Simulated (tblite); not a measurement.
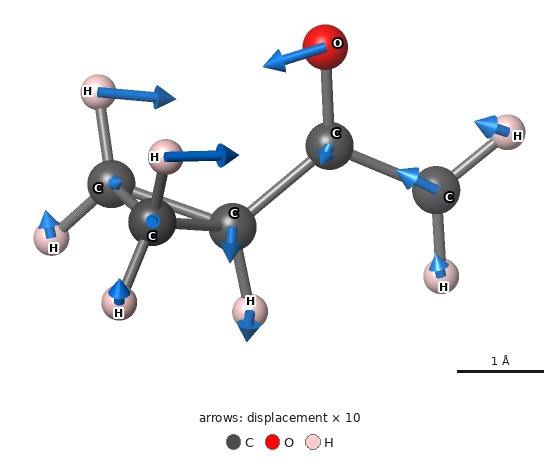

This is a relaxation of C₅H₇O (multiplicity 2). The starting structure is drawn; blue arrows show the displacements, 10 times their true length. The two geometries are superimposed by the best rigid fit.

Style: ball-and-stick. Shown at a tilt.

Level of theory: GFN2-xTB geometry optimisation, gas phase in tblite 0.8.0. 

> What happened in the run?

The largest moves after the best rigid fit, 0.095 Å, are those of H atoms. By element the largest moves are H 0.095 Å, O 0.078 Å, C 0.057 Å. Near-neighbour distances that change, for instance: C–C 1.474 → 1.420 Å, C–C 1.507 → 1.483 Å, C–H 1.089 → 1.079 Å, C–C 1.522 → 1.512 Å. Among the angles between lasting bonds that change: C–C–H 119.0° → 116.0°, H–C–H 121.6° → 118.8°, C–C–C 119.9° → 117.4°. After 28 geometry steps the energy has fallen by 7.58 kJ/mol.

Cost: the GFN2-xTB geometry optimisation behind this (13 atoms in its input) needed 0.09 s (wall time) on one thread of Arm Neoverse V2, with a peak memory of 0.18 GiB. The host was shared with other jobs, which can slow a run.
